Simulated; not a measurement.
# Run report: Ge64Li (charge +1), single-point calculation (part 1 of 2)

System: Ge64Li (defect cell, 65 atoms in the cell, total charge +1).
Method: DFT, r2SCAN, PAW, plane waves.

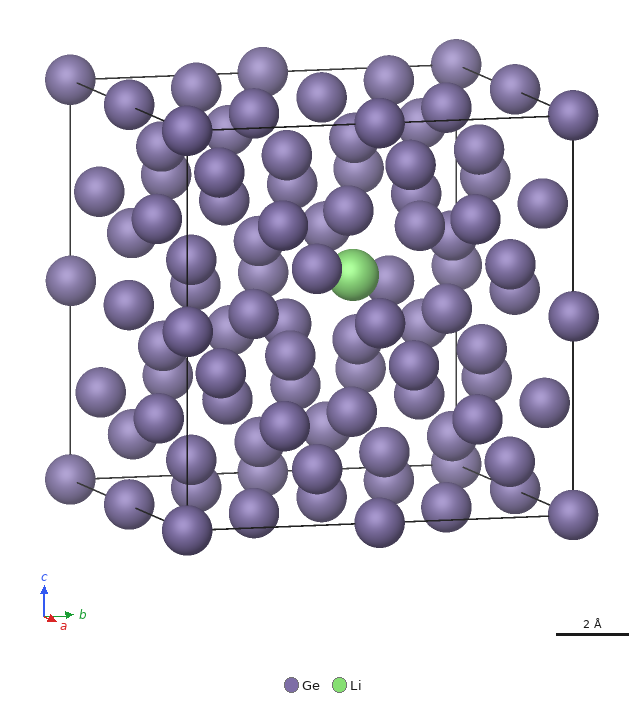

**Figure 1.** The structure as given in the input (spheres-only view of the cell of the calculation, seen slightly off an axis).

Input file:
```yaml
crystal:
  lattice:
    - [11.351184, 0.000000, 0.000000]
    - [0.000000, 11.351184, 0.000000]
    - [0.000000, 0.000000, 11.351184]
  atoms:
    - { symbol: Ge, position: [0.999374, 0.000482, 0.000370] }
    - { symbol: Ge, position: [0.003444, 0.000830, 0.497885] }
    - { symbol: Ge, position: [0.003415, 0.497947, 0.000728] }
    - { symbol: Ge, position: [0.001158, 0.499782, 0.499621] }
    - { symbol: Ge, position: [0.499852, 0.001515, 0.001537] }
    - { symbol: Ge, position: [0.499411, 0.000724, 0.500281] }
    - { symbol: Ge, position: [0.499400, 0.500406, 0.000634] }
    - { symbol: Ge, position: [0.433024, 0.428572, 0.428726], spin: 0.5 }
    - { symbol: Ge, position: [0.125720, 0.124605, 0.124846] }
    - { symbol: Ge, position: [0.121312, 0.123907, 0.627661] }
    - { symbol: Ge, position: [0.121378, 0.627366, 0.124043] }
    - { symbol: Ge, position: [0.123899, 0.625196, 0.625379] }
    - { symbol: Ge, position: [0.625317, 0.124404, 0.124374] }
    - { symbol: Ge, position: [0.625551, 0.124377, 0.624911] }
    - { symbol: Ge, position: [0.625595, 0.624787, 0.124505] }
    - { symbol: Ge, position: [0.691985, 0.696623, 0.696420], spin: 0.5 }
    - { symbol: Ge, position: [0.252174, 0.250266, 0.002923] }
    - { symbol: Ge, position: [0.247962, 0.249254, 0.508650] }
    - { symbol: Ge, position: [0.245821, 0.751451, 0.001074] }
    - { symbol: Ge, position: [0.247324, 0.751345, 0.500414] }
    - { symbol: Ge, position: [0.750057, 0.249163, 0.002298] }
    - { symbol: Ge, position: [0.754366, 0.246712, 0.501164] }
    - { symbol: Ge, position: [0.749589, 0.747787, 0.997455] }
    - { symbol: Ge, position: [0.747633, 0.749618, 0.494302] }
    - { symbol: Ge, position: [0.375273, 0.377459, 0.127523] }
    - { symbol: Ge, position: [0.377045, 0.374885, 0.630726] }
    - { symbol: Ge, position: [0.374892, 0.876299, 0.122839] }
    - { symbol: Ge, position: [0.370940, 0.878257, 0.624105] }
    - { symbol: Ge, position: [0.879437, 0.373696, 0.124018] }
    - { symbol: Ge, position: [0.877856, 0.373710, 0.624943] }
    - { symbol: Ge, position: [0.872779, 0.874856, 0.122161] }
    - { symbol: Ge, position: [0.876562, 0.875334, 0.616677] }
    - { symbol: Ge, position: [0.252180, 0.002790, 0.250360] }
    - { symbol: Ge, position: [0.245773, 0.001040, 0.751588] }
    - { symbol: Ge, position: [0.248049, 0.508550, 0.249352] }
    - { symbol: Ge, position: [0.247292, 0.500320, 0.751452] }
    - { symbol: Ge, position: [0.750061, 0.002387, 0.248912] }
    - { symbol: Ge, position: [0.749592, 0.997543, 0.747874] }
    - { symbol: Ge, position: [0.754342, 0.501184, 0.246793] }
    - { symbol: Ge, position: [0.747406, 0.494539, 0.749331] }
    - { symbol: Ge, position: [0.375250, 0.127481, 0.377480] }
    - { symbol: Ge, position: [0.374884, 0.122713, 0.876510] }
    - { symbol: Ge, position: [0.377228, 0.630515, 0.375119] }
    - { symbol: Ge, position: [0.371001, 0.624099, 0.878185] }
    - { symbol: Ge, position: [0.879445, 0.123913, 0.373672] }
    - { symbol: Ge, position: [0.872790, 0.122230, 0.874925] }
    - { symbol: Ge, position: [0.877906, 0.625021, 0.373645] }
    - { symbol: Ge, position: [0.876505, 0.616559, 0.875320] }
    - { symbol: Ge, position: [0.002943, 0.252131, 0.252042] }
    - { symbol: Ge, position: [0.997834, 0.249293, 0.753149] }
    - { symbol: Ge, position: [0.997885, 0.753226, 0.248999] }
    - { symbol: Ge, position: [0.994050, 0.749216, 0.749155] }
    - { symbol: Ge, position: [0.503384, 0.255092, 0.254935] }
    - { symbol: Ge, position: [0.499557, 0.247951, 0.753182] }
    - { symbol: Ge, position: [0.499618, 0.753157, 0.247954] }
    - { symbol: Ge, position: [0.487456, 0.748968, 0.748829] }
    - { symbol: Ge, position: [0.131011, 0.375781, 0.375980] }
    - { symbol: Ge, position: [0.127296, 0.372031, 0.876153] }
    - { symbol: Ge, position: [0.127265, 0.875842, 0.372231] }
    - { symbol: Ge, position: [0.122151, 0.872836, 0.873071] }
    - { symbol: Ge, position: [0.638329, 0.377189, 0.377327], spin: 0.5 }
    - { symbol: Ge, position: [0.625266, 0.372103, 0.877089] }
    - { symbol: Ge, position: [0.625306, 0.877113, 0.372066] }
    - { symbol: Ge, position: [0.621487, 0.871274, 0.871452] }
    - { symbol: Li, position: [0.562607, 0.562482, 0.562138], spin: 0.5 }
  symmetry: { detect: false }
kpoints:
  mp_grid: { grid: [1, 1, 1], shift: [0.25, 0.25, 0.25] }
hamiltonian:
  xc: r2scan
total_charge: 1
magnetization:
  spin_polarized: true
scf:
  occupations: { method: fermi_dirac, width: 0.01 }
output:
  forces: true
  eigenvalues: true
  populations: true
  charged_corrections: { epsilon: 16 }
  eigenstates: { kpoints: [[0.25, 0.25, 0.25]], e_range: [-6.0, 6.0], localisation: true }
```

Machine: 1 × NVIDIA H100 80GB HBM3, 11 threads of AMD EPYC, 170 GiB of memory available, shared host.

Launched with:
```bash
dft run in.yaml --threads 11 --pin off --max-ram 161500MiB --runs-dir r --events-out ev --progress --plain --backend cuda --devices 0, --max-vram 75GiB
```

Output:
```
Pseudopotentials: kind: paw
Functional definition: r2SCAN
  parameter k0 = 0.174
  parameter k1 = 0.065
  parameter a1 = 4.9479
  exchange = r2scan_x(k0 = k0, k1 = k1, a1 = a1)
  correlation = r2scan_c
Crystal: 65 atoms, lattice volume = 1462.593 Å³
Basis set: ecut = 500 eV, 37193 PW (Γ), exchange–correlation on 360×360×360 points (64 copies of the dense FFT grid, shifted against one another)
Bands: 540, of which v1, the nominal top of the filled ones, is band 449 counted from 1 (448 counted from 0)
Symmetry: 1 space group operations
k-points: 1
Non-local potential: Ge, projectors of the file, l = 0: 2, l = 1: 2, l = 2: 3, l = 3: 1
Non-local potential: Li, projectors of the file, l = 0: 3, l = 1: 2, l = 2: 1
PAW form: soft (Blöchl's): semilocal exchange-correlation on the pseudo side does not see the compensation charge
PAW frozen core: Ge, regenerated for the run's functional (the file was generated under x = pbe(κ = 0.804, μ = 0.2195149727645171), c = pbe(β = 0.06672455060314922))
PAW one-centre angular grid: Ge, 590 points (default); XC on 160 Gauss nodes
PAW one-centre angular grid: Li, 302 points (default); XC on 327 of its mesh's 2665 points in the sphere
Initial density: superposition of atomic densities (chi_scale 0.1, normalization cell, long waves kept (reshape's long-wave potential 0.10 eV rms))
Starting moments: Σ|m| = 2 μB on 4 of 65 sites
Initial wavefunctions: pseudopotential atomic-orbital guess
Functional: x = r2scan, c = r2scan; τ floored in thin density (d = 2e-4 eV/Å³)
iter 1 solved again at ethr=1.94e-3 eV; its pass at ethr=3.10e-3 eV (dr2=1.75e1 eV) is discarded
SCF iter   1: F=—  HF=-275594.555119 eV  |F-HF|=—  |Δ(HF+E_count)|=         —  Δρ=2.25e-2 (↑2.08e-2 ↓2.25e-2)  dr2=1.76e1  dr2_τ=4.16e-2  dr2_m=1.92e0  M=0.001 μB ∫|m|=0.283 μB  β_m=0.30  ethr=1.94e-3  ⟨swp⟩=2.0  Hψ=4785  notcnv=0
preconditioner: auto → Resta (q_TF=auto, 2.515 Å⁻¹)  ε∞=2.6  [insulator: Δε(μ)=0.154 eV  Ē_g=23.320 eV  σ=0.010 eV  W_gap=1.00  n_scr=388 (ndim 8)  ℏωp=29.1 eV  f_vac=0.000  D(μ)=0.12/eV (n_scr^D=0)  ε∞_Penn≈2.6]
spin=Collinear: Resta preconditioning applied to the charge; magnetization (m = ρ↑ − ρ↓) channel mixes plain (no charge-response kernel on spin).
SCF iter   2: F=—  HF=-275594.689041 eV  |F-HF|=—  |Δ(HF+E_count)|=   1.34e-1  Δρ=1.65e-2 (↑1.55e-2 ↓1.65e-2)  dr2=8.73e0  dr2_τ=1.59e-2  dr2_m=9.49e-1  M=0.001 μB ∫|m|=0.297 μB  β_m=0.30  ethr=1.94e-3  ⟨swp⟩=3.0  Hψ=1267  notcnv=0  κ⁻¹=1.0e0(r=1)
SCF iter   3: F=—  HF=-275595.666152 eV  |F-HF|=—  |Δ(HF+E_count)|=   9.77e-1  Δρ=9.10e-3 (↑8.60e-3 ↓9.10e-3)  dr2=2.33e0  dr2_τ=5.44e-3  dr2_m=4.74e-1  M=0.008 μB ∫|m|=0.285 μB  β_m=0.30  ethr=9.72e-4  ⟨swp⟩=2.0  Hψ=1250  notcnv=0  defer=172  κ⁻¹=1.4e-1(r=2)
SCF iter   4: F=—  HF=-275595.933928 eV  |F-HF|=—  |Δ(HF+E_count)|=   2.68e-1  Δρ=4.36e-3 (↑4.36e-3 ↓4.31e-3)  dr2=7.82e-2  dr2_τ=1.66e-3  dr2_m=2.37e-1  M=0.004 μB ∫|m|=0.233 μB  β_m=0.30  ethr=2.59e-4  ⟨swp⟩=2.0  Hψ=1476  notcnv=0  defer=172  κ⁻¹=7.3e-3(r=3)
SCF iter   5: F=—  HF=-275595.987565 eV  |F-HF|=—  |Δ(HF+E_count)|=   5.36e-2  Δρ=3.07e-3 (↑3.07e-3 ↓3.02e-3)  dr2=2.31e-2  dr2_τ=7.65e-4  dr2_m=1.19e-1  M=0.002 μB ∫|m|=0.203 μB  β_m=0.30  ethr=8.71e-6  ⟨swp⟩=3.0  Hψ=1818  notcnv=0  defer=172  κ⁻¹=1.1e-3(r=4)
SCF iter   6: F=—  HF=-275596.020506 eV  |F-HF|=—  |Δ(HF+E_count)|=   3.29e-2  Δρ=2.16e-3 (↑2.16e-3 ↓2.12e-3)  dr2=5.66e-3  dr2_τ=3.65e-4  dr2_m=5.93e-2  M=0.001 μB ∫|m|=0.176 μB  β_m=0.30  ethr=2.57e-6  ⟨swp⟩=3.0  Hψ=1818  notcnv=0  defer=172  κ⁻¹=3.5e-4(r=5)
SCF iter   7: F=—  HF=-275596.029305 eV  |F-HF|=—  |Δ(HF+E_count)|=   8.80e-3  Δρ=1.50e-3 (↑1.50e-3 ↓1.48e-3)  dr2=5.97e-4  dr2_τ=1.75e-4  dr2_m=2.97e-2  M=0.001 μB ∫|m|=0.159 μB  β_m=0.30  ethr=6.31e-7  ⟨swp⟩=2.0  Hψ=1816  notcnv=0  defer=172  κ⁻¹=2.3e-5(r=6)
SCF iter   8: F=—  HF=-275596.034805 eV  |F-HF|=—  |Δ(HF+E_count)|=   5.50e-3  Δρ=1.06e-3 (↑1.05e-3 ↓1.06e-3)  dr2=5.90e-5  dr2_τ=8.79e-5  dr2_m=1.49e-2  M=0.001 μB ∫|m|=0.142 μB  β_m=0.30  ethr=6.65e-8  ⟨swp⟩=2.0  Hψ=1807  notcnv=0  defer=172
Mixer restart at iter 8: flushing history
spin-set hold released at iteration 8 (site moments contracting): the magnetisation degrees of freedom join the quasi-Newton model from the next iteration; the mixer history was flushed
SCF iter   9: F=—  HF=-275596.039887 eV  |F-HF|=—  |Δ(HF+E_count)|=   5.08e-3  Δρ=7.49e-4 (↑7.46e-4 ↓7.49e-4)  dr2=2.61e-5  dr2_τ=4.45e-5  dr2_m=7.48e-3  M=0.001 μB ∫|m|=0.129 μB  β_m=0.30  ethr=6.57e-9  ⟨swp⟩=3.0  Hψ=1985  notcnv=0  defer=172  κ⁻¹=1.0e0(r=1)
SCF iter  10: F=—  HF=-275596.043278 eV  |F-HF|=—  |Δ(HF+E_count)|=   3.39e-3  Δρ=4.01e-5 (↑3.93e-5 ↓4.01e-5)  dr2=2.39e-6  dr2_τ=1.28e-7  dr2_m=2.06e-5  M=0.000 μB ∫|m|=0.090 μB  β_m=0.30  ethr=2.90e-9  ⟨swp⟩=3.0  Hψ=2706  notcnv=0  defer=172  κ⁻¹=3.0e-4(r=2)
SCF iter  11: F=—  HF=-275596.043343 eV  |F-HF|=—  |Δ(HF+E_count)|=   6.50e-5  Δρ=3.23e-5 (↑3.11e-5 ↓3.23e-5)  dr2=8.10e-7  dr2_τ=6.44e-8  dr2_m=1.33e-5  M=0.000 μB ∫|m|=0.081 μB  β_m=0.40  ethr=2.66e-10  ⟨swp⟩=3.0  Hψ=2061  notcnv=0  defer=172  κ⁻¹=1.2e-4(r=3)
SCF iter  12: F=—  HF=-275596.043446 eV  |F-HF|=—  |Δ(HF+E_count)|=   1.02e-4  Δρ=1.45e-5 (↑1.43e-5 ↓1.45e-5)  dr2=3.17e-7  dr2_τ=7.10e-9  dr2_m=2.74e-6  M=0.000 μB ∫|m|=0.056 μB  β_m=0.36  ethr=9.02e-11  ⟨swp⟩=4.0  Hψ=2900  notcnv=0  defer=172  κ⁻¹=1.5e-5(r=4)
SCF iter  13: F=—  HF=-275596.043466 eV  |F-HF|=—  |Δ(HF+E_count)|=   2.05e-5  Δρ=9.80e-6 (↑9.80e-6 ↓9.66e-6)  dr2=7.60e-8  dr2_τ=4.43e-9  dr2_m=1.26e-6  M=0.000 μB ∫|m|=0.042 μB  β_m=0.39  ethr=1.11e-11  ⟨swp⟩=11.0  Hψ=7098  notcnv=0  κ⁻¹=4.5e-6(r=5)
SCF iter  14: F=—  HF=-275596.043477 eV  |F-HF|=—  |Δ(HF+E_count)|=   1.13e-5  Δρ=6.88e-6 (↑6.86e-6 ↓6.88e-6)  dr2=2.60e-8  dr2_τ=1.91e-9  dr2_m=6.28e-7  M=0.000 μB ∫|m|=0.029 μB  β_m=0.30  ethr=8.47e-12  ⟨swp⟩=6.5  Hψ=4058  notcnv=0  κ⁻¹=1.6e-6(r=6)
SCF iter  15: F=—  HF=-275596.043485 eV  |F-HF|=—  |Δ(HF+E_count)|=   7.68e-6  Δρ=3.98e-6 (↑3.86e-6 ↓3.98e-6)  dr2=2.00e-8  dr2_τ=5.94e-10  dr2_m=2.04e-7  M=0.000 μB ∫|m|=0.015 μB  β_m=0.30  ethr=2.90e-12  ⟨swp⟩=6.0  Hψ=3959  notcnv=0  κ⁻¹=5.6e-7(r=7)
SCF iter  16: F=—  HF=-275596.043487 eV  |F-HF|=—  |Δ(HF+E_count)|=   2.09e-6  Δρ=2.18e-6 (↑2.18e-6 ↓2.11e-6)  dr2=6.87e-9  dr2_τ=3.79e-10  dr2_m=6.12e-8  M=0.000 μB ∫|m|=0.006 μB  β_m=0.30  ethr=2.23e-12  ⟨swp⟩=6.0  Hψ=3865  notcnv=0  κ⁻¹=2.6e-7(r=8)
SCF iter  17: F=—  HF=-275596.043488 eV  |F-HF|=—  |Δ(HF+E_count)|=   5.42e-7  Δρ=8.97e-7 (↑8.97e-7 ↓8.81e-7)  dr2=2.39e-9  dr2_τ=6.14e-11  dr2_m=1.01e-8  M=0.000 μB ∫|m|=0.002 μB  β_m=0.34  ethr=1.00e-12  ⟨swp⟩=4.0  Hψ=3140  notcnv=0  κ⁻¹=1.0e-7(r=8)
SCF iter  18: F=—  HF=-275596.043488 eV  |F-HF|=—  |Δ(HF+E_count)|=   8.10e-8  Δρ=4.26e-7 (↑4.26e-7 ↓4.22e-7)  dr2=1.01e-9  dr2_τ=8.08e-12  dr2_m=2.24e-9  M=0.000 μB ∫|m|=0.001 μB  β_m=0.31  ethr=1.00e-12  ⟨swp⟩=3.0  Hψ=2884  notcnv=0  κ⁻¹=5.4e-5(r=8)
SCF iter  19: F=-275596.043488 eV  HF=-275596.043488 eV  |F-HF|=2.56e-9  |Δ(HF+E_count)|=   2.17e-8  Δρ=2.08e-7 (↑2.07e-7 ↓2.08e-7)  dr2=8.46e-11  dr2_τ=2.34e-12  dr2_m=5.60e-10  M=0.000 μB ∫|m|=0.001 μB  ethr=1.00e-12  ⟨swp⟩=3.0  Hψ=2884  notcnv=0
SCF 1 converged in 19 iterations: F = -275596.043488 eV  dr2 = 8.46e-11
  greatest PAW one-centre occupation: 0.999 electrons in one spin orbital (limit 2), on the Li atom at site 64 (counted from 0), in its partial waves of l = 0
```

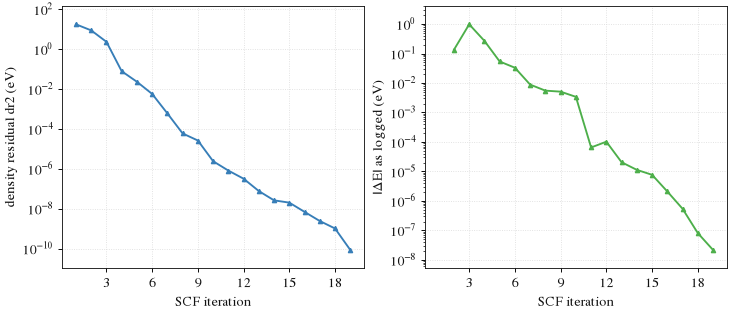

**Figure 2.** Convergence of the self-consistent field: density residual dr2 and size of the energy change against the SCF iteration. The residual falls at every step.

```
WARN: the starting moments were not kept: the SCF closed with an absolute magnetisation of 5.0e-4 μB, where they sum to 2 μB in size (4 sites). That is at most 0.1 of that sum. Measured as dr2_m measures the in/out step, that magnetisation stands 1.7e-9 eV from none, at or under the dr2_threshold of 1.0e-7 eV: it is no larger than a step whose dr2_m would equal this threshold. The system may hold
this state was not tested for a lower state beside it, because the mixer in use, unlike msr1, does not test its closes by its own steps (another_mixer; see scf.mixing.algorithm and scf.lower_state_search)
NSCF: frozen V_eff on 1 k-points
SCF converged after 19 iterations
Magnetization: 0.0000 μB (449.0000 up, 449.0000 down)
Absolute magnetization: 0.0005 μB (∫|ρ↑−ρ↓|, with the PAW one-centre terms)
Spin contamination: 0.0000 ħ² per cell (⟨S²⟩ above its minimum at these occupations)
Per-site moments (μB) at R_I (Å): [(-1.8680875700394557e-7, 1.0105938817537832), (3.9435418626076367e-7, 1.0029729900827848), (3.4762096020771633e-7, 1.0028474278742847), (1.419008547322329e-7, 1.0108820162710888), (-9.238482301240478e-6, 1.0035136229798933), (-1.0347380687356545e-6, 1.010386068437129), (-1.0816637705499194e-6, 1.0110467945215433), (9.875773903955353e-6, 1.0126024062801218), (-7.2
Free energy (F): -275596.043488 eV
Harris-Foulkes:  -275596.043488 eV  (|F-HF|=2.56e-9)
Internal energy: -275596.043278 eV  (E = F + TS)
E sigma→0 (E₀):  -275596.043383 eV
Entropy (-TS):   -0.000209 eV (-0.003 meV/atom)
Fermi energy:    7.962933 eV
```
